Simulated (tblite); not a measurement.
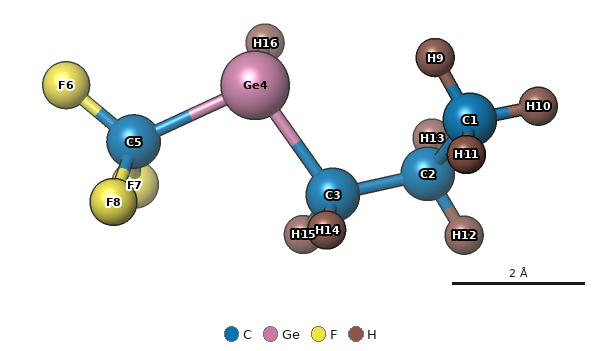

The structure as given in the input (ball-and-stick view, seen at a tilt; atoms are numbered from 1 in the order of the input). Sticks mark near contacts. Bond lengths as drawn: C–C 1.51 to 1.52 Å, C–F 1.34 to 1.35 Å, C–Ge 2.05 to 2.07 Å, C–H 1.09 Å and Ge–H 1.58 Å.

## C$_{4}$H$_{8}$F$_{3}$Ge: frequency calculation

System: C$_{4}$H$_{8}$F$_{3}$Ge, multiplicity 2, SMILES CC[CH2][GeH][C](F)(F)F.
Method: GFN2-xTB harmonic vibrations, gas phase (tblite 0.8.0).

It belongs to a series of runs on one base structure; here: H removed from Ge.

Input file:
```
{"job": {"kind": "ir", "xc": "GFN2-xTB", "basis": "xTB"}, "charge": 0, "multiplicity": 2}
C     -2.370445     0.551480     0.025924
C     -1.490449    -0.634520     0.390734
C     -0.168357    -0.602866    -0.345184
Ge     0.995980     0.993402     0.194628
C      2.855147     0.299100    -0.381288
F      3.880152     1.126919    -0.128770
F      3.115534    -0.853385     0.275839
F      2.904526     0.002441    -1.695262
H     -1.867865     1.480700     0.301547
H     -3.321725     0.504277     0.549866
H     -2.563098     0.571331    -1.044499
H     -2.013501    -1.563850     0.142462
H     -1.309804    -0.638698     1.468837
H     -0.319545    -0.586905    -1.424563
H      0.451730    -1.465309    -0.090198
H      1.214122     0.824827     1.748516
```

The first line tells a small driver script what to run in tblite; the rest is the geometry in Å.

Machine: 1 CPU thread, shared host.

Launched with:
```bash
OMP_NUM_THREADS=1 python <driver script> task.json out
```

Output:
```
mode    cm-1     km/mol
  1      19.9      0.37
  2      29.4      0.55
  3      61.3      1.21
  4     102.3      0.14
  5     152.8      0.32
  6     167.3      0.57
  7     189.8      0.31
  8     256.1      6.90
  9     268.3     42.03
 10     390.2      2.62
 11     444.5     11.82
 12     450.9     10.43
 13     475.9     11.33
 14     511.8     29.56
 15     596.4    159.58
 16     625.2      7.53
 17     734.4     38.00
 18     827.8     13.08
 19     936.1      7.65
 20     981.5      9.30
 21    1007.0    220.87
 22    1025.7     22.51
 23    1031.2    176.03
 24    1072.8    287.58
 25    1114.2      5.08
 26    1159.8     35.82
 27    1192.4     12.87
 28    1239.8      5.66
 29    1332.1      0.54
 30    1407.4      5.47
 31    1415.1      3.05
 32    1472.5      7.18
 33    1485.9      2.18
 34    1492.6      5.98
 35    1566.9    599.38
 36    2933.1     13.38
 37    2941.6     13.81
 38    2963.4     21.36
 39    2974.3     32.50
 40    2978.7     41.01
 41    3033.8     30.25
 42    3044.3     26.02
```

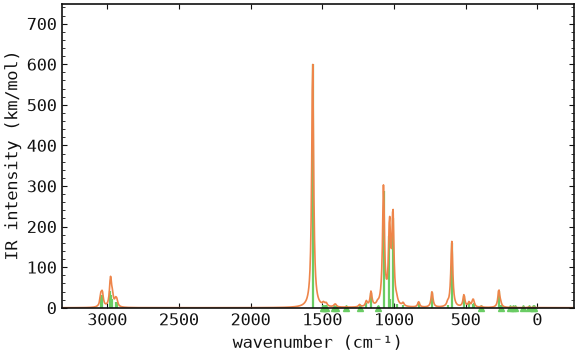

Harmonic infrared spectrum, unscaled: sticks (degenerate modes added up, dark ones marked on the axis) with a Lorentzian envelope of 16 cm⁻¹ full width, scaled to the tallest stick. 42 modes from 20 to 3044 cm⁻¹, none imaginary. The strongest line is at 1567 cm⁻¹ (599 km/mol).

Summary:

```json
{"quantity": "outcome", "value": "converged"}
{"quantity": "total energy", "value": "−781.9444 eV"}
{"quantity": "zero-point energy", "value": "68.7720 kcal/mol"}
{"quantity": "wall time", "value": "0.56 s"}
{"quantity": "peak memory", "value": "0.18 GiB"}
```

Hardware used: one thread of Arm Neoverse V1. The machine was shared with other jobs.
